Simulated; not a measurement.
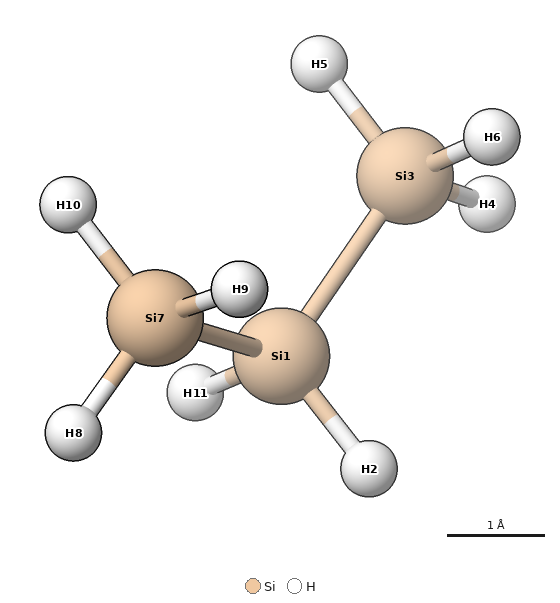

*The structure as given in the input (ball-and-stick view, seen at a tilt; atoms are numbered from 1 in the order of the input).*

Bond lengths as drawn: H–Si 1.50 to 1.51 Å and Si–Si 2.35 Å.

## Molecular dynamics of Si3H8 (part 1 of 2)

- system: Si3H8
- method: RKS PBE/6-31G*

It belongs to a series of runs on one base structure; here: dynamics from the start. Figures and captions count atoms from 1; the log counts them from 0 in places.

Input file
```yaml
crystal:
  periodic: [false, false, false]
  atoms:
    - { symbol: Si, position_ang: [-0.062583, -0.109139, -0.187022] }
    - { symbol: H, position_ang: [-0.262823, -0.441885, 1.267135] }
    - { symbol: Si, position_ang: [2.240186, -0.028851, -0.661443] }
    - { symbol: H, position_ang: [2.911859, -1.325862, -0.309918] }
    - { symbol: H, position_ang: [2.464166, 0.238301, -2.122281] }
    - { symbol: H, position_ang: [2.899737, 1.070992, 0.119986] }
    - { symbol: Si, position_ang: [-1.146778, 1.920686, -0.675222] }
    - { symbol: H, position_ang: [-2.623299, 1.82313, -0.413774] }
    - { symbol: H, position_ang: [-0.588489, 3.027963, 0.172739] }
    - { symbol: H, position_ang: [-0.944978, 2.289476, -2.117229] }
    - { symbol: H, position_ang: [-0.6937, -1.216212, -0.987371] }
basis:
  gaussian: { orbitals: "6-31G*" }
hamiltonian:
  xc: pbe
md:
  timestep: 0.25
  n_steps: 100
  ensemble: nve
  temperature: 300.0
  initial_velocities: maxwell_boltzmann
  seed: 933815
```

Hardware: 1 thread of Arm Neoverse V1, 24 GiB of memory available, shared host.

Launch command:
```bash
dft run input.yaml --threads 1 --pin off --max-ram 2048MiB --backend cpu --events-out ev --progress --plain --runs-dir out
```

The program's output
```
Engine: dft, aarch64-unknown-linux-gnu
Functional definition: PBE
  parameter kappa = 0.804
  parameter beta = 0.06672455060314922
  exchange = pbe_x(kappa = kappa, mu = beta*pi^2/3)
  correlation = pbe_c(beta = beta)
978 factors; their error is unknown
mean field evaluation 1: about -23747.5694 eV, gradient 1.4e1 eV
mean field evaluation 2: about -23748.3975 eV, gradient 7.4e0 eV
mean field evaluation 4: about -23748.6310 eV, gradient 4.5e-1 eV
mean field evaluation 8: about -23748.5290 eV, gradient 8.5e-3 eV
mean field -23748.52900993 eV, -872.7423437839 hartree, gradient 6.1e-5 eV, S^2 0.000000; 0 other end points of the search recorded, 0 dependent functions left out
the calculation of the forces begins
reference -23748.52905475 eV, -872.7423454310 hartree; 25, 25 occupied and 48, 48 virtual orbitals, 978 factors
md step     0: t =     0.00 fs  T =   300.0 K  F+E_penalty+E_count = -23748.52900993 eV  E_kin = 0.349002 eV  conserved = -23748.18000794 eV  (20 SCF iters)
these checks for a lower state are left out or cut short: starts, cluster_reference, orbital_swaps, neighbouring_geometries, increment
978 factors; their error is unknown
mean field evaluation 16: about -23748.5274 eV, gradient 3.5e-4 eV
mean field -23748.52736682 eV, -872.7422834005 hartree, gradient 1.8e-5 eV, S^2 0.000000; 0 other end points of the search recorded, 0 dependent functions left out
the calculation of the forces begins
reference -23748.52741164 eV, -872.7422850478 hartree; 25, 25 occupied and 48, 48 virtual orbitals, 978 factors
md step     1: t =     0.25 fs  T =   298.6 K  F+E_penalty+E_count = -23748.52736682 eV  E_kin = 0.347364 eV  conserved = -23748.18000307 eV  (20 SCF iters)
[... from here on the SCF iterations and repeated set-up lines of each step are left out, up to the last step ...]
md step     2: t =     0.50 fs  T =   294.5 K  F+E_penalty+E_count = -23748.52258723 eV  E_kin = 0.342596 eV  conserved = -23748.17999105 eV  (20 SCF iters)
md step     3: t =     0.75 fs  T =   287.9 K  F+E_penalty+E_count = -23748.51485814 eV  E_kin = 0.334886 eV  conserved = -23748.17997243 eV  (20 SCF iters)
md step     4: t =     1.00 fs  T =   279.0 K  F+E_penalty+E_count = -23748.50447186 eV  E_kin = 0.324524 eV  conserved = -23748.17994796 eV  (20 SCF iters)
md step     5: t =     1.25 fs  T =   268.1 K  F+E_penalty+E_count = -23748.49181412 eV  E_kin = 0.311895 eV  conserved = -23748.17991865 eV  (19 SCF iters)
md step     6: t =     1.50 fs  T =   255.7 K  F+E_penalty+E_count = -23748.47734833 eV  E_kin = 0.297463 eV  conserved = -23748.17988563 eV  (20 SCF iters)
md step     7: t =     1.75 fs  T =   242.2 K  F+E_penalty+E_count = -23748.46159683 eV  E_kin = 0.281747 eV  conserved = -23748.17985018 eV  (20 SCF iters)
md step     8: t =     2.00 fs  T =   228.1 K  F+E_penalty+E_count = -23748.44511931 eV  E_kin = 0.265306 eV  conserved = -23748.17981366 eV  (20 SCF iters)
md step     9: t =     2.25 fs  T =   213.8 K  F+E_penalty+E_count = -23748.42849005 eV  E_kin = 0.248712 eV  conserved = -23748.17977815 eV  (20 SCF iters)
md step    10: t =     2.50 fs  T =   199.9 K  F+E_penalty+E_count = -23748.41227194 eV  E_kin = 0.232527 eV  conserved = -23748.17974480 eV  (20 SCF iters)
md step    11: t =     2.75 fs  T =   186.8 K  F+E_penalty+E_count = -23748.39699374 eV  E_kin = 0.217278 eV  conserved = -23748.17971524 eV  (19 SCF iters)
md step    12: t =     3.00 fs  T =   174.9 K  F+E_penalty+E_count = -23748.38312635 eV  E_kin = 0.203436 eV  conserved = -23748.17969069 eV  (20 SCF iters)
md step    13: t =     3.25 fs  T =   164.5 K  F+E_penalty+E_count = -23748.37106267 eV  E_kin = 0.191391 eV  conserved = -23748.17967189 eV  (21 SCF iters)
md step    14: t =     3.50 fs  T =   156.0 K  F+E_penalty+E_count = -23748.36110184 eV  E_kin = 0.181442 eV  conserved = -23748.17965956 eV  (20 SCF iters)
md step    15: t =     3.75 fs  T =   149.4 K  F+E_penalty+E_count = -23748.35343780 eV  E_kin = 0.173783 eV  conserved = -23748.17965445 eV  (20 SCF iters)
md step    16: t =     4.00 fs  T =   144.8 K  F+E_penalty+E_count = -23748.34815248 eV  E_kin = 0.168496 eV  conserved = -23748.17965637 eV  (20 SCF iters)
md step    17: t =     4.25 fs  T =   142.3 K  F+E_penalty+E_count = -23748.34521642 eV  E_kin = 0.165551 eV  conserved = -23748.17966497 eV  (20 SCF iters)
md step    18: t =     4.50 fs  T =   141.7 K  F+E_penalty+E_count = -23748.34449390 eV  E_kin = 0.164815 eV  conserved = -23748.17967933 eV  (20 SCF iters)
md step    19: t =     4.75 fs  T =   142.7 K  F+E_penalty+E_count = -23748.34575430 eV  E_kin = 0.166056 eV  conserved = -23748.17969869 eV  (20 SCF iters)
md step    20: t =     5.00 fs  T =   145.2 K  F+E_penalty+E_count = -23748.34868656 eV  E_kin = 0.168964 eV  conserved = -23748.17972215 eV  (23 SCF iters)
md step    21: t =     5.25 fs  T =   148.9 K  F+E_penalty+E_count = -23748.35291707 eV  E_kin = 0.173168 eV  conserved = -23748.17974860 eV  (20 SCF iters)
md step    22: t =     5.50 fs  T =   153.2 K  F+E_penalty+E_count = -23748.35802867 eV  E_kin = 0.178253 eV  conserved = -23748.17977607 eV  (20 SCF iters)
md step    23: t =     5.75 fs  T =   158.0 K  F+E_penalty+E_count = -23748.36358284 eV  E_kin = 0.183779 eV  conserved = -23748.17980365 eV  (20 SCF iters)
md step    24: t =     6.00 fs  T =   162.7 K  F+E_penalty+E_count = -23748.36913801 eV  E_kin = 0.189308 eV  conserved = -23748.17983021 eV  (21 SCF iters)
md step    25: t =     6.25 fs  T =   167.1 K  F+E_penalty+E_count = -23748.37426809 eV  E_kin = 0.194413 eV  conserved = -23748.17985470 eV  (21 SCF iters)
md step    26: t =     6.50 fs  T =   170.8 K  F+E_penalty+E_count = -23748.37857873 eV  E_kin = 0.198702 eV  conserved = -23748.17987655 eV  (21 SCF iters)
md step    27: t =     6.75 fs  T =   173.5 K  F+E_penalty+E_count = -23748.38172039 eV  E_kin = 0.201825 eV  conserved = -23748.17989522 eV  (21 SCF iters)
md step    28: t =     7.00 fs  T =   174.9 K  F+E_penalty+E_count = -23748.38339836 eV  E_kin = 0.203489 eV  conserved = -23748.17990956 eV  (21 SCF iters)
md step    29: t =     7.25 fs  T =   174.9 K  F+E_penalty+E_count = -23748.38338269 eV  E_kin = 0.203463 eV  conserved = -23748.17991965 eV  (20 SCF iters)
md step    30: t =     7.50 fs  T =   173.3 K  F+E_penalty+E_count = -23748.38151246 eV  E_kin = 0.201587 eV  conserved = -23748.17992526 eV  (20 SCF iters)
md step    31: t =     7.75 fs  T =   170.0 K  F+E_penalty+E_count = -23748.37769985 eV  E_kin = 0.197774 eV  conserved = -23748.17992626 eV  (20 SCF iters)
md step    32: t =     8.00 fs  T =   165.1 K  F+E_penalty+E_count = -23748.37193205 eV  E_kin = 0.192009 eV  conserved = -23748.17992266 eV  (20 SCF iters)
md step    33: t =     8.25 fs  T =   158.5 K  F+E_penalty+E_count = -23748.36427172 eV  E_kin = 0.184357 eV  conserved = -23748.17991460 eV  (20 SCF iters)
md step    34: t =     8.50 fs  T =   150.4 K  F+E_penalty+E_count = -23748.35485562 eV  E_kin = 0.174954 eV  conserved = -23748.17990204 eV  (20 SCF iters)
md step    35: t =     8.75 fs  T =   141.0 K  F+E_penalty+E_count = -23748.34389281 eV  E_kin = 0.164008 eV  conserved = -23748.17988522 eV  (21 SCF iters)
md step    36: t =     9.00 fs  T =   130.5 K  F+E_penalty+E_count = -23748.33166068 eV  E_kin = 0.151796 eV  conserved = -23748.17986459 eV  (21 SCF iters)
md step    37: t =     9.25 fs  T =   119.2 K  F+E_penalty+E_count = -23748.31849912 eV  E_kin = 0.138659 eV  conserved = -23748.17984060 eV  (21 SCF iters)
md step    38: t =     9.50 fs  T =   107.4 K  F+E_penalty+E_count = -23748.30480274 eV  E_kin = 0.124989 eV  conserved = -23748.17981363 eV  (20 SCF iters)
md step    39: t =     9.75 fs  T =    95.6 K  F+E_penalty+E_count = -23748.29101143 eV  E_kin = 0.111227 eV  conserved = -23748.17978469 eV  (21 SCF iters)
md step    40: t =    10.00 fs  T =    84.1 K  F+E_penalty+E_count = -23748.27759663 eV  E_kin = 0.097842 eV  conserved = -23748.17975463 eV  (21 SCF iters)
md step    41: t =    10.25 fs  T =    73.3 K  F+E_penalty+E_count = -23748.26504592 eV  E_kin = 0.085322 eV  conserved = -23748.17972441 eV  (21 SCF iters)
md step    42: t =    10.50 fs  T =    63.7 K  F+E_penalty+E_count = -23748.25384511 eV  E_kin = 0.074149 eV  conserved = -23748.17969575 eV  (21 SCF iters)
md step    43: t =    10.75 fs  T =    55.7 K  F+E_penalty+E_count = -23748.24445604 eV  E_kin = 0.064787 eV  conserved = -23748.17966950 eV  (24 SCF iters)
md step    44: t =    11.00 fs  T =    49.6 K  F+E_penalty+E_count = -23748.23729651 eV  E_kin = 0.057649 eV  conserved = -23748.17964769 eV  (20 SCF iters)
md step    45: t =    11.25 fs  T =    45.6 K  F+E_penalty+E_count = -23748.23271600 eV  E_kin = 0.053085 eV  conserved = -23748.17963134 eV  (21 SCF iters)
md step    46: t =    11.50 fs  T =    44.1 K  F+E_penalty+E_count = -23748.23097588 eV  E_kin = 0.051354 eV  conserved = -23748.17962160 eV  (18 SCF iters)
md step    47: t =    11.75 fs  T =    45.2 K  F+E_penalty+E_count = -23748.23223153 eV  E_kin = 0.052612 eV  conserved = -23748.17961960 eV  (18 SCF iters)
md step    48: t =    12.00 fs  T =    48.9 K  F+E_penalty+E_count = -23748.23651788 eV  E_kin = 0.056893 eV  conserved = -23748.17962526 eV  (19 SCF iters)
md step    49: t =    12.25 fs  T =    55.1 K  F+E_penalty+E_count = -23748.24374390 eV  E_kin = 0.064105 eV  conserved = -23748.17963893 eV  (21 SCF iters)
md step    50: t =    12.50 fs  T =    63.6 K  F+E_penalty+E_count = -23748.25369156 eV  E_kin = 0.074031 eV  conserved = -23748.17966054 eV  (20 SCF iters)
md step    51: t =    12.75 fs  T =    74.2 K  F+E_penalty+E_count = -23748.26602171 eV  E_kin = 0.086333 eV  conserved = -23748.17968843 eV  (20 SCF iters)
md step    52: t =    13.00 fs  T =    86.4 K  F+E_penalty+E_count = -23748.28029043 eV  E_kin = 0.100569 eV  conserved = -23748.17972169 eV  (21 SCF iters)
md step    53: t =    13.25 fs  T =    99.9 K  F+E_penalty+E_count = -23748.29596793 eV  E_kin = 0.116209 eV  conserved = -23748.17975873 eV  (20 SCF iters)
md step    54: t =    13.50 fs  T =   114.0 K  F+E_penalty+E_count = -23748.31246404 eV  E_kin = 0.132666 eV  conserved = -23748.17979780 eV  (21 SCF iters)
md step    55: t =    13.75 fs  T =   128.4 K  F+E_penalty+E_count = -23748.32915669 eV  E_kin = 0.149319 eV  conserved = -23748.17983746 eV  (21 SCF iters)
md step    56: t =    14.00 fs  T =   142.3 K  F+E_penalty+E_count = -23748.34541950 eV  E_kin = 0.165545 eV  conserved = -23748.17987480 eV  (21 SCF iters)
md step    57: t =    14.25 fs  T =   155.4 K  F+E_penalty+E_count = -23748.36065393 eV  E_kin = 0.180745 eV  conserved = -23748.17990897 eV  (21 SCF iters)
md step    58: t =    14.50 fs  T =   167.1 K  F+E_penalty+E_count = -23748.37431303 eV  E_kin = 0.194375 eV  conserved = -23748.17993835 eV  (21 SCF iters)
md step    59: t =    14.75 fs  T =   177.0 K  F+E_penalty+E_count = -23748.38592595 eV  E_kin = 0.205964 eV  conserved = -23748.17996173 eV  (20 SCF iters)
md step    60: t =    15.00 fs  T =   184.9 K  F+E_penalty+E_count = -23748.39511681 eV  E_kin = 0.215139 eV  conserved = -23748.17997825 eV  (21 SCF iters)
md step    61: t =    15.25 fs  T =   190.5 K  F+E_penalty+E_count = -23748.40161885 eV  E_kin = 0.221632 eV  conserved = -23748.17998730 eV  (20 SCF iters)
md step    62: t =    15.50 fs  T =   193.7 K  F+E_penalty+E_count = -23748.40528373 eV  E_kin = 0.225295 eV  conserved = -23748.17998876 eV  (20 SCF iters)
md step    63: t =    15.75 fs  T =   194.4 K  F+E_penalty+E_count = -23748.40608510 eV  E_kin = 0.226103 eV  conserved = -23748.17998255 eV  (20 SCF iters)
md step    64: t =    16.00 fs  T =   192.7 K  F+E_penalty+E_count = -23748.40411794 eV  E_kin = 0.224149 eV  conserved = -23748.17996913 eV  (21 SCF iters)
md step    65: t =    16.25 fs  T =   188.8 K  F+E_penalty+E_count = -23748.39959228 eV  E_kin = 0.219643 eV  conserved = -23748.17994914 eV  (20 SCF iters)
md step    66: t =    16.50 fs  T =   183.0 K  F+E_penalty+E_count = -23748.39282283 eV  E_kin = 0.212899 eV  conserved = -23748.17992358 eV  (21 SCF iters)
md step    67: t =    16.75 fs  T =   175.6 K  F+E_penalty+E_count = -23748.38421394 eV  E_kin = 0.204320 eV  conserved = -23748.17989358 eV  (23 SCF iters)
md step    68: t =    17.00 fs  T =   167.1 K  F+E_penalty+E_count = -23748.37424125 eV  E_kin = 0.194381 eV  conserved = -23748.17986045 eV  (21 SCF iters)
md step    69: t =    17.25 fs  T =   157.8 K  F+E_penalty+E_count = -23748.36343016 eV  E_kin = 0.183604 eV  conserved = -23748.17982572 eV  (20 SCF iters)
md step    70: t =    17.50 fs  T =   148.3 K  F+E_penalty+E_count = -23748.35233153 eV  E_kin = 0.172541 eV  conserved = -23748.17979066 eV  (21 SCF iters)
md step    71: t =    17.75 fs  T =   139.0 K  F+E_penalty+E_count = -23748.34149772 eV  E_kin = 0.161740 eV  conserved = -23748.17975746 eV  (20 SCF iters)
md step    72: t =    18.00 fs  T =   130.4 K  F+E_penalty+E_count = -23748.33145597 eV  E_kin = 0.151728 eV  conserved = -23748.17972778 eV  (21 SCF iters)
md step    73: t =    18.25 fs  T =   122.9 K  F+E_penalty+E_count = -23748.32268357 eV  E_kin = 0.142981 eV  conserved = -23748.17970214 eV  (20 SCF iters)
md step    74: t =    18.50 fs  T =   116.8 K  F+E_penalty+E_count = -23748.31558841 eV  E_kin = 0.135906 eV  conserved = -23748.17968210 eV  (20 SCF iters)
md step    75: t =    18.75 fs  T =   112.5 K  F+E_penalty+E_count = -23748.31048921 eV  E_kin = 0.130821 eV  conserved = -23748.17966850 eV  (20 SCF iters)
md step    76: t =    19.00 fs  T =   110.0 K  F+E_penalty+E_count = -23748.30760250 eV  E_kin = 0.127941 eV  conserved = -23748.17966183 eV  (18 SCF iters)
md step    77: t =    19.25 fs  T =   109.5 K  F+E_penalty+E_count = -23748.30703464 eV  E_kin = 0.127373 eV  conserved = -23748.17966205 eV  (18 SCF iters)
md step    78: t =    19.50 fs  T =   111.0 K  F+E_penalty+E_count = -23748.30878039 eV  E_kin = 0.129111 eV  conserved = -23748.17966923 eV  (18 SCF iters)
md step    79: t =    19.75 fs  T =   114.4 K  F+E_penalty+E_count = -23748.31272554 eV  E_kin = 0.133043 eV  conserved = -23748.17968237 eV  (20 SCF iters)
md step    80: t =    20.00 fs  T =   119.4 K  F+E_penalty+E_count = -23748.31865769 eV  E_kin = 0.138957 eV  conserved = -23748.17970110 eV  (20 SCF iters)
md step    81: t =    20.25 fs  T =   126.0 K  F+E_penalty+E_count = -23748.32627804 eV  E_kin = 0.146554 eV  conserved = -23748.17972385 eV  (20 SCF iters)
md step    82: t =    20.50 fs  T =   133.6 K  F+E_penalty+E_count = -23748.33522049 eV  E_kin = 0.155470 eV  conserved = -23748.17975005 eV  (19 SCF iters)
md step    83: t =    20.75 fs  T =   142.1 K  F+E_penalty+E_count = -23748.34506849 eV  E_kin = 0.165291 eV  conserved = -23748.17977780 eV  (20 SCF iters)
md step    84: t =    21.00 fs  T =   150.9 K  F+E_penalty+E_count = -23748.35537715 eV  E_kin = 0.175571 eV  conserved = -23748.17980607 eV  (20 SCF iters)
md step    85: t =    21.25 fs  T =   159.8 K  F+E_penalty+E_count = -23748.36569197 eV  E_kin = 0.185858 eV  conserved = -23748.17983372 eV  (20 SCF iters)
md step    86: t =    21.50 fs  T =   168.2 K  F+E_penalty+E_count = -23748.37556740 eV  E_kin = 0.195708 eV  conserved = -23748.17985974 eV  (20 SCF iters)
md step    87: t =    21.75 fs  T =   176.0 K  F+E_penalty+E_count = -23748.38458321 eV  E_kin = 0.204700 eV  conserved = -23748.17988328 eV  (20 SCF iters)
md step    88: t =    22.00 fs  T =   182.6 K  F+E_penalty+E_count = -23748.39235836 eV  E_kin = 0.212455 eV  conserved = -23748.17990367 eV  (19 SCF iters)
md step    89: t =    22.25 fs  T =   187.9 K  F+E_penalty+E_count = -23748.39856259 eV  E_kin = 0.218642 eV  conserved = -23748.17992072 eV  (20 SCF iters)
md step    90: t =    22.50 fs  T =   191.7 K  F+E_penalty+E_count = -23748.40292374 eV  E_kin = 0.222990 eV  conserved = -23748.17993345 eV  (20 SCF iters)
md step    91: t =    22.75 fs  T =   193.7 K  F+E_penalty+E_count = -23748.40523587 eV  E_kin = 0.225294 eV  conserved = -23748.17994188 eV  (24 SCF iters)
md step    92: t =    23.00 fs  T =   193.8 K  F+E_penalty+E_count = -23748.40536239 eV  E_kin = 0.225416 eV  conserved = -23748.17994591 eV  (20 SCF iters)
md step    93: t =    23.25 fs  T =   191.9 K  F+E_penalty+E_count = -23748.40323896 eV  E_kin = 0.223293 eV  conserved = -23748.17994550 eV  (20 SCF iters)
md step    94: t =    23.50 fs  T =   188.2 K  F+E_penalty+E_count = -23748.39887438 eV  E_kin = 0.218934 eV  conserved = -23748.17994031 eV  (20 SCF iters)
md step    95: t =    23.75 fs  T =   182.6 K  F+E_penalty+E_count = -23748.39235192 eV  E_kin = 0.212421 eV  conserved = -23748.17993095 eV  (20 SCF iters)
md step    96: t =    24.00 fs  T =   175.3 K  F+E_penalty+E_count = -23748.38382676 eV  E_kin = 0.203909 eV  conserved = -23748.17991726 eV  (20 SCF iters)
md step    97: t =    24.25 fs  T =   166.4 K  F+E_penalty+E_count = -23748.37352491 eV  E_kin = 0.193626 eV  conserved = -23748.17989941 eV  (19 SCF iters)
md step    98: t =    24.50 fs  T =   156.3 K  F+E_penalty+E_count = -23748.36173966 eV  E_kin = 0.181862 eV  conserved = -23748.17987776 eV  (19 SCF iters)
md step    99: t =    24.75 fs  T =   145.2 K  F+E_penalty+E_count = -23748.34882608 eV  E_kin = 0.168973 eV  conserved = -23748.17985275 eV  (19 SCF iters)
these checks for a lower state are left out or cut short: starts, cluster_reference, orbital_swaps, neighbouring_geometries, increment
978 factors; their error is unknown
mean field -23748.33519361 eV, -872.7352211655 hartree, gradient 1.4e-5 eV, S^2 0.000000; 0 other end points of the search recorded, 0 dependent functions left out
the calculation of the forces begins
reference -23748.33523831 eV, -872.7352228083 hartree; 25, 25 occupied and 48, 48 virtual orbitals, 978 factors
978 factors; their error is unknown
mean field evaluation 672: about -23748.3352 eV, gradient 2.0e-2 eV
mean field -23748.33519361 eV, -872.7352211655 hartree, gradient 1.4e-5 eV, S^2 0.000000; 1 other end points of the search recorded, 0 dependent functions left out
the calculation of the forces begins
reference -23748.33523831 eV, -872.7352228083 hartree; 25, 25 occupied and 48, 48 virtual orbitals, 978 factors
md step   100: t =    25.00 fs  T =   133.6 K  F+E_penalty+E_count = -23748.33519361 eV  E_kin = 0.155369 eV  conserved = -23748.17982488 eV  (23 SCF iters)
```

The PBE/6-31G* dynamics run behind this (11 atoms in its input) took 4.4 min on one thread of Arm Neoverse V1. The machine was shared with other jobs. The program was a development build.
